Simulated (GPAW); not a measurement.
# 1T-MnBr2 monolayer in an electric field, part 2 of 2

How does 1T-MnBr2 monolayer screen a perpendicular field?

GPAW 26.7.0; GPAW, PAW setups; layer in a repeated cell with vacuum, relaxation of atoms and in-plane cell (the session's first sound run).

So far. Step 8 (In a field): The dipole is now 0.0330 e Å, against -2.9e-5 in the run without a field.

### 9. Field on

Level of this step: GPAW, PAW setups; slab in vacuum (GPAW).

run.py reads:

```python
import json
import numpy as np
from ase import Atoms
from gpaw import GPAW, PW
from gpaw.external import ConstantElectricField

slab = Atoms(
    ['Br', 'Mn', 'Br'],
    positions=[
        [1.94731, 1.12428, 8.00000],
        [-0.00000, -0.00000, 9.50815],
        [0.00000, 2.24856, 11.01630]],
    cell=[[3.89462, 0.0, 0.0], [-1.94731, 3.37284, 0.0], [0.0, 0.0, 19.0163]],
    pbc=[True, True, False],
    magmoms=[0.0, 4.0, 0.0])

slab.calc = GPAW(mode=PW(400), xc='PBE', kpts={'size': (9, 9, 1), 'gamma': True},
                 occupations={'name': 'fermi-dirac', 'width': 0.05}, nbands='160%',
                 convergence={'density': 1e-05}, maxiter=200,
                 poissonsolver={'dipolelayer': 'xy'},
                 external=ConstantElectricField(0.2, [0, 0, 1]),
                 symmetry={'tolerance': 1e-3}, txt='slab.txt')
result = {}
energy = slab.get_potential_energy()
fermi = slab.calc.get_fermi_level()
v = slab.calc.get_electrostatic_potential().mean((0, 1)) - fermi
n = slab.calc.get_pseudo_density().mean((0, 1))
L = slab.cell[2, 2]
z = np.arange(len(v)) * L / len(v)
low, high = slab.positions[:, 2].min(), slab.positions[:, 2].max()
below, above = np.interp([low - 5.8, high + 5.8], z, v)
slopes = [np.interp(x, z, np.gradient(v, z)) for x in (low - 5.8, high + 5.8)]
eps = np.array([[slab.calc.get_eigenvalues(k, s) for k in range(len(slab.calc.get_ibz_k_points()))]
                for s in range(slab.calc.get_number_of_spins())]) - fermi
top, bottom = eps[eps < 0].max(), eps[eps > 0].min()
dipole = slab.get_dipole_moment()[2]
print(f'energy {energy:.4f} eV, Fermi level {fermi:.4f} eV, dipole {dipole:.5f} e A')
print(f'potential 5.8 A off the faces, from the Fermi level: lower {below:.4f} eV, upper {above:.4f} eV')
print(f'slope of the potential there: lower {slopes[0]:.5f}, upper {slopes[1]:.5f} eV/A')
print(f'nearest levels on the mesh: {top:.4f} and {bottom:.4f} eV')
print('magnetic moment', round(slab.get_magnetic_moment(), 3))
result.update(energy=energy, fermi=fermi, dipole=dipole, below=below, above=above, slopes=slopes, edges=[top, bottom],
              z=z.tolist(), v=v.tolist(), n=n.tolist(), positions=slab.positions.tolist(),
              forces=slab.get_forces(apply_constraint=False).tolist(), moments=slab.get_magnetic_moments().tolist())
json.dump(result, open('result.json', 'w'))
```

The run is started by

```console
$ OMP_NUM_THREADS=1 OPENBLAS_NUM_THREADS=1 python run.py
```

Log:

```text
energy -15.2300 eV, Fermi level -2.3871 eV, dipole 0.06604 e A
potential 5.8 A off the faces, from the Fermi level: lower 5.6468 eV, upper 4.7368 eV
slope of the potential there: lower -0.00001, upper -0.00002 eV/A
nearest levels on the mesh: -0.7935 and 0.8117 eV
magnetic moment 5.0
```

It took 2.1 min on 1 thread of Intel Xeon 6975P-C (Granite Rapids), shared host; peak memory 0.4 GiB.

The dipole is now 0.0660 e Å, against -2.9e-5 in the run without a field.

### 10. In a field

Edit run.py of step 9 so:

```diff
@@ -20,3 +20,3 @@
                  poissonsolver={'dipolelayer': 'xy'},
-                 external=ConstantElectricField(0.2, [0, 0, 1]),
+                 external=ConstantElectricField(0.3, [0, 0, 1]),
                  symmetry={'tolerance': 1e-3}, txt='slab.txt')
```

Log:

```text
energy -15.2383 eV, Fermi level -2.3888 eV, dipole 0.09909 e A
potential 5.8 A off the faces, from the Fermi level: lower 5.8769 eV, upper 4.5116 eV
slope of the potential there: lower -0.00002, upper -0.00003 eV/A
nearest levels on the mesh: -0.7928 and 0.8115 eV
magnetic moment 5.0
```

Run time: 2.1 min. Hardware: 1 thread; peak memory 0.4 GiB.

The dipole is now 0.0991 e Å, against -2.9e-5 in the run without a field.

### 11. The series

The members are put on one axis.

This step: induced dipole against applied field (GPAW 26.7.0).

The dipole along the normal by field:

```
field (V/Å)  dipole along the normal (e·Å)
     -0.200                        -0.0660
     -0.100                        -0.0330
     -0.050                        -0.0165
      0.000                        -2.9e-5
      0.050                         0.0165
      0.100                         0.0330
      0.200                         0.0660
      0.300                         0.0991
```

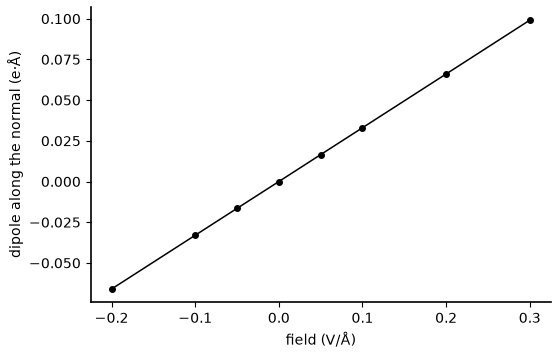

Dipole along the normal, plotted against field.

### 12. A changed run

One more run, with changed settings.

This step: GPAW, PAW setups; slab in vacuum (GPAW 26.7.0).

Edit run.py of step 10 so:

```diff
@@ -4,3 +4,2 @@
 from gpaw import GPAW, PW
-from gpaw.external import ConstantElectricField
 
@@ -13,3 +12,3 @@
     cell=[[3.89462, 0.0, 0.0], [-1.94731, 3.37284, 0.0], [0.0, 0.0, 19.0163]],
-    pbc=[True, True, False],
+    pbc=[True, True, True],
     magmoms=[0.0, 4.0, 0.0])
@@ -18,5 +17,4 @@
                  occupations={'name': 'fermi-dirac', 'width': 0.05}, nbands='160%',
-                 convergence={'density': 1e-05}, maxiter=200,
+                 convergence={'density': 1e-05}, maxiter=75,
                  poissonsolver={'dipolelayer': 'xy'},
-                 external=ConstantElectricField(0.3, [0, 0, 1]),
                  symmetry={'tolerance': 1e-3}, txt='slab.txt')
```

Log:

```text
AssertionError
```

It took 0.74 s on 1 thread; peak memory 0.15 GiB.

The program refused the input before any cycle.

The fault put into the input: a dipole layer in a cell that repeats along the normal (pbc_z = true).

### 13. Summary of results

| Item | Value |
| --- | --- |
| work function, both faces (Fermi level placed in the gap by the smearing) | 5.19 eV |
| ionisation energy from the upper face (highest filled level on the mesh) | 5.98 eV |
| electron affinity from the upper face (lowest empty Kohn-Sham level on the mesh) | 4.38 eV |
| dipole along the normal | -2.9e-5 e Å, near the numerical noise |
| induced dipole per field | 0.330 e Å per V/Å |
| out-of-plane polarisability per area, α/(ε0 A) | 4.55 Å |

What this shows: The field induces 0.330 e Å per V/Å, a polarisable thickness α/(ε0 A) of 4.55 Å beside 3.02 Å between the outermost nuclei. A perfect conductor would give the distance between its two image planes; a dielectric of thickness t gives t(1 - 1/ε). The levels nearest the Fermi level on the mesh lie 1.61 eV apart, so the slab is gapped there: the smearing puts the Fermi level inside the gap, and from either face the ionisation energy is the work function plus 0.79 eV. Both are Kohn-Sham levels on the mesh, and semilocal gaps are too small, so the affinity tends to come out too large and the ionisation energy too small. The induced dipole is linear in the field over this range. The starting lattice was a guess from atomic radii; the relaxation moved it by 10 %. One magnetic start was tried; another order may lie lower. The layer's cell and atoms come from the relaxation; spin-orbit coupling and temperature are left out.

[Logs are printed without paths, hosts, clocks, repeated set-up lines and the standing remarks that a program may print on its own settings, such as how far it seeks lower states.]

[Hosts, paths, dates, database ids (printed as entryN), source tags and the programs' standing remarks are cut or masked in the printed files.]
